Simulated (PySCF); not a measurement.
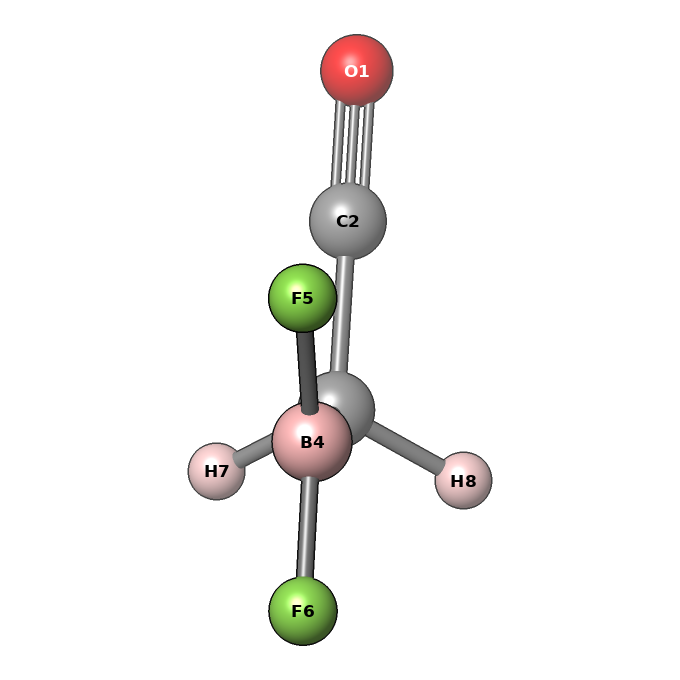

C3 lies behind B4. The molecule seen nearly along the B4–C3 bond, B4 in front. Depth is shown by fading: the farther an atom, the more it takes the colour of the background. State: charge +1, singlet. The geometry was computed by an optimisation with PBE0-D3(BJ)/def2-SVP. No frequency run is at hand to confirm it as a minimum.

**What is the torsion angle F5–B4–C3–C2? The sign is positive where the front bond must turn clockwise to cover the back bond.**

1°, synperiplanar (eclipsed).

Run time: the PBE0-D3(BJ)/def2-SVP geometry optimisation behind this (8 atoms in its input) took 16 s on one thread (processor not recorded).
